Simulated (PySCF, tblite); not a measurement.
**CH10GeOSi3: geometry, infrared bands and NMR shifts**

Wanted: the infrared bands and NMR shifts of CH10GeOSi3 (`O=[CH][GeH2][SiH2][SiH2][SiH3]`), by calculation.

The runs use tblite 0.8.0 and PySCF 2.14.0, with density-fitted response routines of our own; the level of theory stands in each step. All values are computed, except where a source is named. Atoms count from 0, in the outputs and in this text.

### 1 The starting structure

16 atoms, charge 0, multiplicity 1; geometry from: force field or distance geometry start.

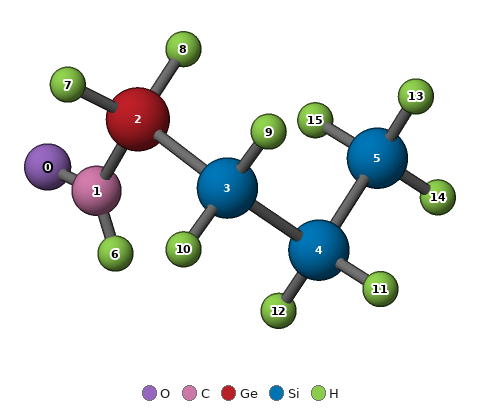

The starting geometry (oxygen purple, carbon pink, germanium red, silicon blue, hydrogen green), atoms numbered.

### 2 Geometry optimisation with GFN2-xTB

Job settings and geometry (Å):

```
{"job": {"kind": "relax", "xc": "GFN2-xTB", "basis": "xTB"}, "charge": 0, "multiplicity": 1}
O      3.042700     1.230900     1.661800
C      2.361300     0.541700     0.907700
Ge     1.397100     1.336000    -0.522300
Si     0.254100    -0.304200    -1.688800
Si    -0.947800    -1.509300    -0.222400
Si    -2.273600    -0.129200     0.921900
H      2.324100    -0.532400     1.066900
H      2.371800     2.073600    -1.477500
H      0.369600     2.347500     0.052200
H     -0.643800     0.306700    -2.664500
H      1.215700    -1.192100    -2.360600
H     -1.767900    -2.493700    -0.954000
H     -0.045000    -2.198600     0.707500
H     -3.151100     0.585000    -0.008400
H     -3.075700    -0.895900     1.882200
H     -1.439000     0.843100     1.663100
```

Run with:

```
OMP_NUM_THREADS=1 python probes_run.py task.json out
```

This one command runs all jobs of the session in turn.

Log:

```text
step      E/eV     max force
  0    -498.79677    2.942
  1    -498.90868    3.294
  2    -499.00901    0.436
  3    -499.04045    0.398
  4    -499.08634    0.606
  5    -499.12975    0.830
  6    -499.17366    0.759
  7    -499.19971    0.461
  8    -499.21472    0.320
  9    -499.22366    0.242
 10    -499.23188    0.305
 11    -499.23949    0.241
 12    -499.24431    0.202
 13    -499.24723    0.180
 14    -499.24924    0.105
 15    -499.25047    0.078
 16    -499.25120    0.074
 17    -499.25179    0.076
 18    -499.25249    0.080
 19    -499.25324    0.094
 20    -499.25382    0.064
 21    -499.25418    0.053
 22    -499.25451    0.046
 23    -499.25495    0.072
 24    -499.25544    0.077
 25    -499.25579    0.041
 26    -499.25597    0.042
 27    -499.25611    0.037
 28    -499.25633    0.062
 29    -499.25670    0.085
 30    -499.25721    0.086
 31    -499.25774    0.076
 32    -499.25819    0.051
 33    -499.25858    0.050
 34    -499.25902    0.067
 35    -499.25956    0.076
 36    -499.26026    0.084
 37    -499.26118    0.088
 38    -499.26231    0.107
 39    -499.26346    0.093
 40    -499.26439    0.079
 41    -499.26504    0.066
 42    -499.26555    0.061
 43    -499.26604    0.062
 44    -499.26651    0.054
 45    -499.26694    0.083
 46    -499.26751    0.079
 47    -499.26835    0.086
 48    -499.27025    0.206
 49    -499.27303    0.172
 50    -499.27518    0.100
 51    -499.27631    0.185
 52    -499.27720    0.084
 53    -499.27827    0.120
 54    -499.28105    0.237
 55    -499.28485    0.379
 56    -499.29118    0.425
 57    -499.29517    0.730
 58    -499.29190    0.427
 59    -499.30030    0.234
 60    -499.30153    0.284
 61    -499.30681    0.564
 62    -499.31023    0.287
 63    -499.31616    0.375
 64    -499.32080    0.146
 65    -499.32195    0.576
 66    -499.32587    0.096
 67    -499.32815    0.101
 68    -499.33023    0.290
 69    -499.33192    0.202
 70    -499.33343    0.155
 71    -499.33665    0.238
 72    -499.33725    0.158
 73    -499.33832    0.127
 74    -499.33942    0.137
 75    -499.34015    0.100
 76    -499.34117    0.116
 77    -499.34212    0.100
 78    -499.34306    0.134
 79    -499.34410    0.080
 80    -499.34467    0.323
 81    -499.34639    0.084
 82    -499.34764    0.064
 83    -499.34848    0.227
 84    -499.34892    0.095
 85    -499.34930    0.042
 86    -499.34963    0.076
 87    -499.34991    0.032
 88    -499.35034    0.047
 89    -499.35057    0.060
 90    -499.35081    0.047
 91    -499.35101    0.021
 92    -499.35114    0.029
 93    -499.35121    0.047
 94    -499.35129    0.050
 95    -499.35141    0.041
 96    -499.35156    0.034
 97    -499.35171    0.031
 98    -499.35180    0.020
 99    -499.35183    0.009
```

The steps of the relaxation: (not every step is listed)

```
step  energy from step 0 (eV)  largest force (eV/Å)
   0                   0.0000                2.9424
   1                  -0.1119                3.2937
   2                  -0.2122                0.4361
   3                  -0.2437                0.3976
   4                  -0.2896                0.6064
   5                  -0.3330                0.8302
   6                  -0.3769                0.7589
   7                  -0.4029                0.4608
   8                  -0.4180                0.3203
  16                  -0.4544                0.0744
  24                  -0.4587                0.0771
  32                  -0.4614                0.0511
  40                  -0.4676                0.0792
  48                  -0.4735                0.2060
  56                  -0.4944                0.4254
  64                  -0.5240                0.1462
  72                  -0.5405                0.1578
  80                  -0.5479                0.3234
  88                  -0.5536                0.0467
  94                  -0.5545                0.0500
  95                  -0.5546                0.0408
  96                  -0.5548                0.0345
  97                  -0.5549                0.0314
  98                  -0.5550                0.0201
  99                  -0.5551                0.0086
```

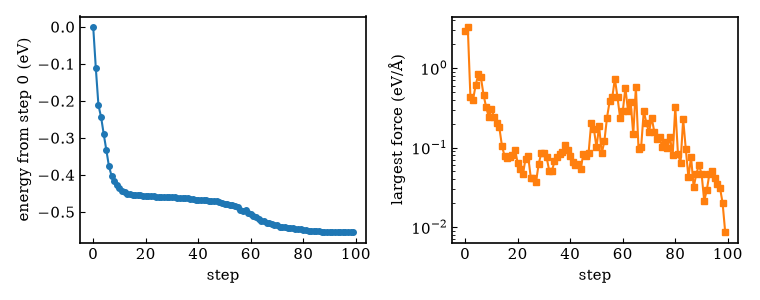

Energy and force, step by step.

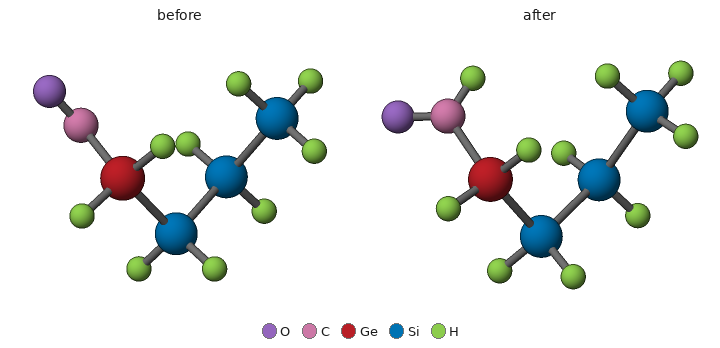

Before and after, at one scale.

Distances of close pairs at the start and the end, largest changes first:

```csv
bond,before (Å),after (Å),change (Å)
Si4–Si5,2.230,2.323,+0.093
C1–Ge2,1.899,1.986,+0.088
Si3–Si4,2.247,2.331,+0.084
Ge2–Si3,2.315,2.363,+0.048
Ge2–H7,1.551,1.508,-0.044
Ge2–H8,1.552,1.516,-0.036
C1–H6,1.086,1.115,+0.028
O0–C1,1.228,1.202,-0.026
```

The next job starts from the end point, and lists it.

### 3 Infrared spectrum with GFN2-xTB

Job settings and geometry (Å):

```
{"job": {"kind": "ir", "xc": "GFN2-xTB", "basis": "xTB"}, "charge": 0, "multiplicity": 1}
O      3.564790     0.619526     1.099023
C      2.375761     0.785290     1.033213
Ge     1.410620     1.341352    -0.611614
Si     0.337823    -0.398435    -1.797531
Si    -1.045637    -1.590871    -0.349562
Si    -2.319568    -0.241128     1.046779
H      1.750569     0.588831     1.934696
H      2.405809     2.176499    -1.376575
H      0.424223     2.373063    -0.100175
H     -0.402108     0.244007    -2.891142
H      1.396578    -1.167987    -2.461405
H     -1.885949    -2.516523    -1.124896
H     -0.198307    -2.487177     0.457070
H     -3.241246     0.600842     0.280286
H     -3.128403    -0.982123     2.015466
H     -1.452553     0.663778     1.811155
```

Log:

```text
mode    cm-1     km/mol
  1      10.1      0.82
  2      19.4      0.44
  3      39.0      1.57
  4      47.0      3.27
  5      63.3      2.10
  6      89.7      1.45
  7     123.3      0.91
  8     238.2     11.27
  9     297.4     41.58
 10     324.4      9.57
 11     338.6      4.63
 12     352.9      6.59
 13     397.1     29.38
 14     436.0      5.33
 15     446.2     11.79
 16     483.6     10.67
 17     497.7     10.01
 18     520.8     38.79
 19     550.9     51.86
 20     560.5    555.29
 21     593.4    366.95
 22     643.9    214.89
 23     667.8     60.46
 24     776.3    378.99
 25     786.0    402.06
 26     808.4    233.85
 27     810.4     26.19
 28     817.9    139.88
 29     832.8    131.54
 30     861.7    195.08
 31    1354.6     48.75
 32    1725.1    335.62
 33    1865.8    293.54
 34    1957.1    583.52
 35    2146.6    136.33
 36    2169.0    173.42
 37    2195.0    288.32
 38    2202.0    223.41
 39    2210.2    407.00
 40    2241.0    380.73
 41    2252.8    269.58
 42    2631.2    167.13
```

Which atoms move in the most intense modes:

| cm⁻¹ | km/mol | atoms |
| --- | --- | --- |
| 560 | 555.3 | H9 42 %, H11 23 % |
| 593 | 366.9 | H10 30 %, H8 21 % |
| 776 | 379.0 | H15 24 %, H14 23 %, H13 23 % |
| 786 | 402.1 | H6 28 %, C1 20 %, H9 12 %, H8 11 % |
| 1725 | 335.6 | C1 57 %, O0 42 % |
| 1957 | 583.5 | H7 78 %, H8 20 % |
| 2210 | 407.0 | H15 90 % |
| 2241 | 380.7 | H13 94 % |

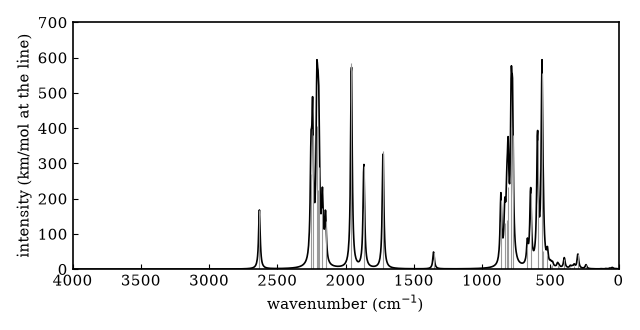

The infrared spectrum from these modes, unscaled. Lines are broadened to a width of 14 cm⁻¹ (Lorentzian).

### 4 Shielding tensors: PBE0/pcSseg-1

Settings changed since step 3:

```diff
@@ -1,2 +1,2 @@
-{"job": {"kind": "ir", "xc": "GFN2-xTB", "basis": "xTB"}, "charge": 0, "multiplicity": 1}
+{"job": {"kind": "nmr", "xc": "PBE0", "basis": "pcSseg-1"}, "charge": 0, "multiplicity": 1}
 O      3.564790     0.619526     1.099023
```

Method: GIAO PBE0/pcSseg-1 NMR shielding, non-relativistic, gas phase.

Log:

```text
coarse grid: 61736 points
cycle   1  E = -3063.6222939512  dE = -4.395e-01  |g| = 1.094e+00  |ddm| = 3.660e+00
cycle   2  E = -3063.0736538196  dE =  5.486e-01  |g| = 1.940e+00  |ddm| = 2.235e+00
cycle   3  E = -3063.7387000204  dE = -6.650e-01  |g| = 3.919e-01  |ddm| = 1.967e+00
cycle   4  E = -3063.7643485962  dE = -2.565e-02  |g| = 9.316e-02  |ddm| = 2.503e-01
cycle   5  E = -3063.7652214391  dE = -8.728e-04  |g| = 2.070e-02  |ddm| = 7.462e-02
cycle   6  E = -3063.7653132588  dE = -9.182e-05  |g| = 6.130e-03  |ddm| = 3.083e-02
cycle   7  E = -3063.7653225554  dE = -9.297e-06  |g| = 1.603e-03  |ddm| = 6.193e-03
final grid: 124952 points
cycle   8  E = -3063.7652839581  dE =  8.608e-07  |g| = 2.824e-03  |ddm| = 4.774e-03
cycle   9  E = -3063.7652796548  dE =  4.303e-06  |g| = 5.620e-03  |ddm| = 5.849e-03
cycle  10  E = -3063.7652854222  dE = -5.767e-06  |g| = 4.692e-04  |ddm| = 3.668e-03
cycle  11  E = -3063.7652854720  dE = -4.978e-08  |g| = 2.270e-05  |ddm| = 4.450e-04
cycle  12  E = -3063.7652854721  dE = -1.214e-10  |g| = 8.106e-06  |ddm| = 3.643e-05
converged SCF energy = -3063.7652854721

GIAO shielding tensors (ppm)
atom      isotropic    diamagn.    paramagn.     s11        s22        s33       span
  0 O     -607.430     395.972   -1003.402  -1649.561   -548.449    375.720   2025.281
  1 C      -54.086     253.706    -307.792   -172.288    -79.415     89.443    261.731
  2 Ge    1611.762    2758.579   -1146.818   1542.340   1586.232   1706.712    164.372
  3 Si     469.334     880.541    -411.207    450.400    472.526    485.076     34.675
  4 Si     476.607     880.792    -404.185    468.289    475.393    486.139     17.850
  5 Si     463.672     880.294    -416.623    452.957    463.796    474.263     21.306
  6 H       19.162      30.378     -11.216     12.843     18.820     25.822     12.979
  7 H       27.876      29.478      -1.602     21.620     22.239     39.768     18.148
  8 H       27.493      30.518      -3.024     20.863     24.192     37.426     16.563
  9 H       28.077      28.958      -0.881     24.492     25.519     34.220      9.728
 10 H       27.947      28.778      -0.831     23.591     25.531     34.720     11.129
 11 H       28.036      28.819      -0.783     23.927     25.475     34.707     10.780
 12 H       28.104      29.809      -1.705     24.556     25.723     34.034      9.478
 13 H       28.040      29.185      -1.145     24.639     26.081     33.400      8.761
 14 H       27.954      28.627      -0.673     24.284     25.176     34.403     10.120
 15 H       27.829      30.166      -2.338     23.716     27.280     32.491      8.775
```

It took 58 s on 1 thread of Arm Neoverse N1, shared host; peak memory 1 GiB.

The references, computed at this level on geometries of the same kind, shield at (ppm): ¹H TMS 31.72, ¹³C TMS 186.9, ²⁹Si TMS 349.2, ¹⁷O H2O 336.1, ⁷³Ge GeMe4 1331. Their shielding less the atom's gives the shift. The references are single molecules in the gas phase, so shifts against H2O, NH3, PH3, H3PO4 or CFCl3 are not on the usual liquid scales and can be off by tens of ppm. Atoms listed in one row are averaged.

```
        atoms                              environment  σ (ppm)  δ (ppm)
           C1                          carbonyl carbon    -54.1    241.0
           H6            hydrogen on a carbonyl carbon    19.16    12.55
       H7, H8  hydrogen on a germanium bonded to C, Si    27.68     4.03
H13, H14, H15       hydrogen on a silicon bonded to Si    27.94     3.78
      H9, H10   hydrogen on a silicon bonded to Ge, Si    28.01     3.70
     H11, H12     hydrogen on a silicon bonded to 2 Si    28.07     3.65
           O0                          carbonyl oxygen   -607.4    943.5
          Ge2           germanium bonded to C, Si, 2 H     1612     -281
          Si5                silicon bonded to Si, 3 H    463.7   -114.5
          Si3            silicon bonded to Ge, Si, 2 H    469.3   -120.2
          Si4              silicon bonded to 2 Si, 2 H    476.6   -127.4
```

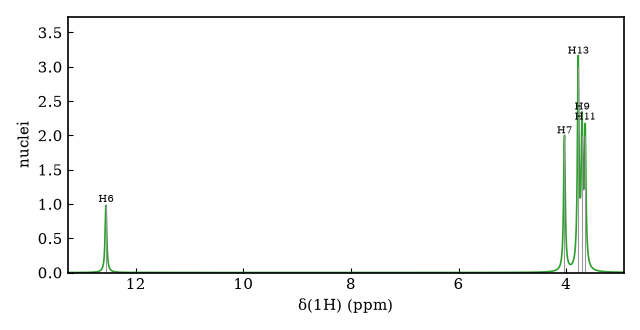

¹H lines at the computed shifts, without couplings. Lines are broadened to a width of 0.04 ppm (Lorentzian).

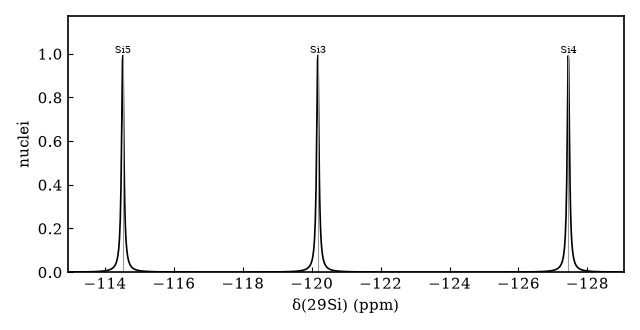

²⁹Si lines at the computed shifts, without couplings. Lines are broadened to a width of 0.08 ppm (Lorentzian).

The run also stored atomic charges by several schemes (e):

| atoms | Mulliken | IAO | Hirshfeld | ESP fit |
| --- | --- | --- | --- | --- |
| O0 | -0.32 | -0.35 | -0.21 | -0.42 |
| C1 | 0.00 | 0.05 | 0.05 | 0.39 |
| Ge2 | -0.02 | 0.28 | 0.22 | 0.09 |
| Si3 | 0.22 | 0.18 | 0.16 | 0.13 |
| Si4 | -0.04 | 0.15 | 0.15 | 0.09 |
| Si5 | 0.22 | 0.30 | 0.22 | 0.23 |

IAO charges:

O0 -0.35; C1 0.05; Ge2 0.28; Si3 0.18; Si4 0.15; Si5 0.30; H6 0.10; H7 -0.06; H8 -0.08; H9 -0.08; H10 -0.07; H11 -0.08; H12 -0.08; H13 -0.09; H14 -0.09; H15 -0.10

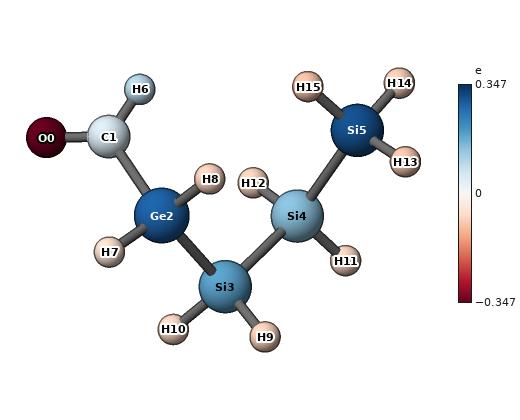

IAO charges, as colours on the atoms.

Mayer bond orders: O0–C1 1.96, C1–Ge2 0.81, Ge2–Si3 0.88, Si3–Si4 0.88, Si4–Si5 0.90.

### 5 What came out

```
                                                              quantity                              value
                             strongest single infrared mode (GFN2-xTB)              1957 cm⁻¹, 584 km/mol
                                          zero-point energy (GFN2-xTB)                      54.9 kcal/mol
                                ¹³C shifts against TMS (PBE0/pcSseg-1)                          241.0 ppm
¹H shifts against TMS (PBE0/pcSseg-1, means over atoms taken as alike)  12.55, 4.03, 3.78, 3.70, 3.65 ppm
                                ¹⁷O shifts against H2O (PBE0/pcSseg-1)                          943.5 ppm
                             ⁷³Ge shifts against GeMe4 (PBE0/pcSseg-1)                           -281 ppm
                               ²⁹Si shifts against TMS (PBE0/pcSseg-1)         -114.5, -120.2, -127.4 ppm
```

In words: Over 99 steps the energy fell by 0.555 eV; of the close pairs, Si4–Si5 changed most, 2.230 to 2.323 Å. All 42 modes are real, so the xTB geometry is a minimum. The strongest single mode, at 1957 cm⁻¹, moves mainly H7. GFN2-xTB is a fitted tight-binding method: band positions and strengths are rough. Its intensities can rank the bands wrongly. At PBE0/pcSseg-1: Shielding is most anisotropic at O0 (span 2025 ppm, paramagnetic term -1003 ppm). Spin-orbit coupling is left out, which matters for shieldings and couplings at and beside the heavy atoms.
